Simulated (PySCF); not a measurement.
Run report: KHO, energy and gradient calculation

The run: energy and gradient calculation of KHO. Method and program: TPSSh/6-311G**, RKS (PySCF 2.14.0).

The geometry comes from this level: PBE0-D4/def2-TZVP. Figures and captions count atoms from 1; the log counts them from 0 in places.

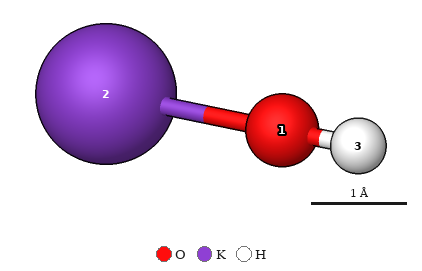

The structure (ball-and-stick view, seen at an oblique angle; atoms are numbered from 1 in the order of the input). Sticks mark near contacts. Bond lengths as drawn: H–O 0.95 Å and K–O 2.21 Å.

## The input (run.py)
```python
import pyscf.grad
from pyscf import gto, dft

molecule = gto.M(
    atom='mol.xyz',
    verbose=3,
    basis='6-311g**',
    max_memory=1860,
)

mf = dft.RKS(molecule, xc='tpssh')
mf.grids.level = 5
mf.conv_tol = 1e-10
mf.kernel()
if not mf.converged:
    mf = mf.newton().run(mf.mo_coeff, mf.mo_occ)

energy = mf.e_tot
print('E = %.10f Eh' % energy)
grad = mf.Gradients().kernel()
dip = mf.dip_moment()
pop, q = mf.mulliken_pop()
```

## File mol.xyz
```
3

O     -0.368800     0.046800    -0.196900
K      1.559600    -0.315600     0.819400
H     -1.201800     0.204000    -0.635700
```

Run on 1 thread of Intel Xeon @ 2.50GHz (Skylake/Cascade Lake), 189 GiB of memory available, shared host.

Command:
```bash
OMP_NUM_THREADS=1 python run.py
```

## What the program printed
```
converged SCF energy = -675.78752949312
E = -675.7875294931 Eh
--------------- RKS gradients ---------------
         x                y                z
0 O    -0.0128998590     0.0024238861    -0.0067975114
1 K     0.0074124976    -0.0013919088     0.0039068090
2 H     0.0055094968    -0.0010370143     0.0029034682
----------------------------------------------
Dipole moment(X, Y, Z, Debye):  5.44038, -1.02165,  2.86740
 ** Mulliken pop  **
pop of  0 O 1s            1.08458
pop of  0 O 2s            0.90947
pop of  0 O 3s            0.97972
pop of  0 O 4s            0.86764
pop of  0 O 2px           0.28705
pop of  0 O 2py           0.35178
pop of  0 O 2pz           0.33554
pop of  0 O 3px           0.59905
pop of  0 O 3py           0.68266
pop of  0 O 3pz           0.66169
pop of  0 O 4px           0.52633
pop of  0 O 4py           0.81350
pop of  0 O 4pz           0.74145
pop of  0 O 3dxy          0.00040
pop of  0 O 3dyz          0.00011
pop of  0 O 3dz^2         0.00024
pop of  0 O 3dxz          0.00212
pop of  0 O 3dx2-y2       0.00177
pop of  1 K 1s            0.70846
pop of  1 K 2s            1.25633
pop of  1 K 3s            0.98500
pop of  1 K 4s            0.99055
pop of  1 K 5s            0.93746
pop of  1 K 6s            1.10967
pop of  1 K 7s            0.07222
pop of  1 K 8s           -0.01754
pop of  1 K 2px           0.09984
pop of  1 K 2py           0.09970
pop of  1 K 2pz           0.09973
pop of  1 K 3px           1.84811
pop of  1 K 3py           1.84779
pop of  1 K 3pz           1.84787
pop of  1 K 4px           0.42145
pop of  1 K 4py           0.41508
pop of  1 K 4pz           0.41668
pop of  1 K 5px           1.03426
pop of  1 K 5py           1.02844
pop of  1 K 5pz           1.02990
pop of  1 K 6px           0.58250
pop of  1 K 6py           0.59498
pop of  1 K 6pz           0.59185
pop of  1 K 7px           0.03445
pop of  1 K 7py           0.07699
pop of  1 K 7pz           0.06630
pop of  1 K 8px           0.00346
pop of  1 K 8py           0.00924
pop of  1 K 8pz           0.00779
pop of  1 K 3dxy          0.00419
pop of  1 K 3dyz          0.00126
pop of  1 K 3dz^2         0.00287
pop of  1 K 3dxz          0.00601
pop of  1 K 3dx2-y2       0.00489
pop of  1 K 4dxy          0.02913
pop of  1 K 4dyz          0.00880
pop of  1 K 4dz^2         0.02009
pop of  1 K 4dxz          0.03729
pop of  1 K 4dx2-y2       0.03026
pop of  2 H 1s            0.28106
pop of  2 H 2s            0.40108
pop of  2 H 3s            0.06505
pop of  2 H 2px           0.02331
pop of  2 H 2py           0.02011
pop of  2 H 2pz           0.02091
 ** Mulliken atomic charges  **
charge of    0O =     -0.84512
charge of    1K =      0.65663
charge of    2H =      0.18849
```

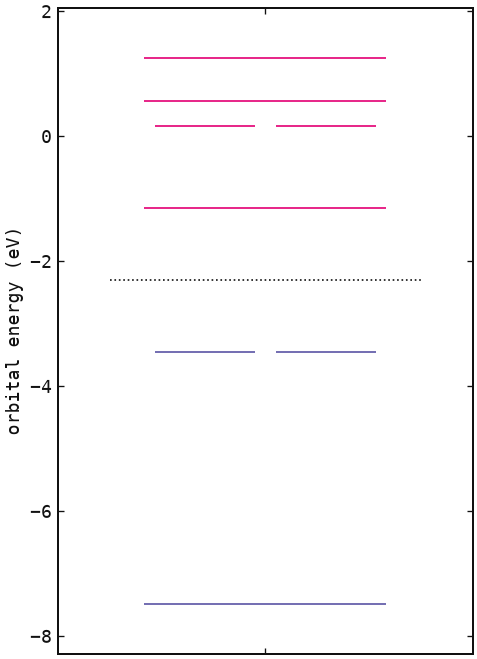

Orbital energies near the frontier; the dotted line parts filled from empty levels, and levels within 0.02 eV of each other stand side by side. Highest filled −3.46 eV, lowest empty −1.15 eV, 2.31 eV apart.

## Results in brief

```csv
quantity,value
outcome,converged
total energy,−675.787529 hartree
basis functions,63
largest force,0.760 eV/Å
HOMO,−3.46 eV
LUMO,−1.15 eV
dipole moment,6.23 D
wall time,33 s
peak memory,0.64 GiB
```
